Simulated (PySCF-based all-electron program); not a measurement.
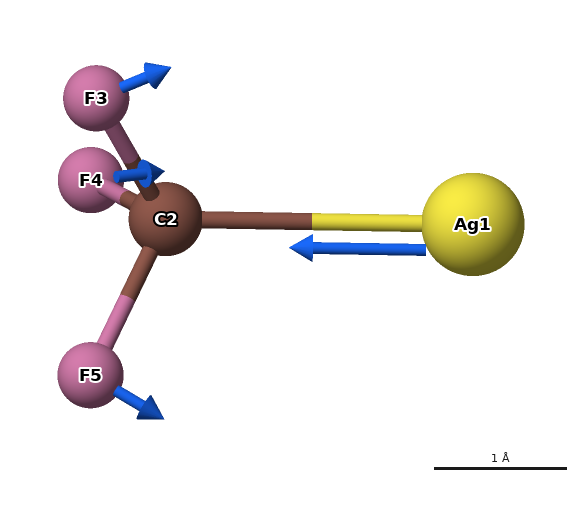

Arrows show the forces on the atoms, 0.8 Å of arrow for 1 eV/Å; forces under a tenth of the largest aren't drawn. The species is neutral and a spin singlet. Level of theory: PBE, all-electron, scalar-relativistic (Koelling-Harmon), large uncontracted Gaussian sets (PySCF-based all-electron program).

### On which atom is the force largest, and how large is it?

On Ag1: 1.30 eV/Å.

### Along which bond is the force strongest?

Ag1–C2, now 2.332 Å: the forces pull its atoms together, so a first step downhill shortens it.

List the force components in the frame of the picture (x right, y up, z towards the viewer), in eV/Å.

```tsv
atom	Fx	Fy	Fz
Ag1	−1.30	0.02	0.02
C2	−0.09	0.00	0.00
F3	0.47	0.20	0.18
F4	0.46	0.06	−0.28
F5	0.46	−0.28	0.07
```
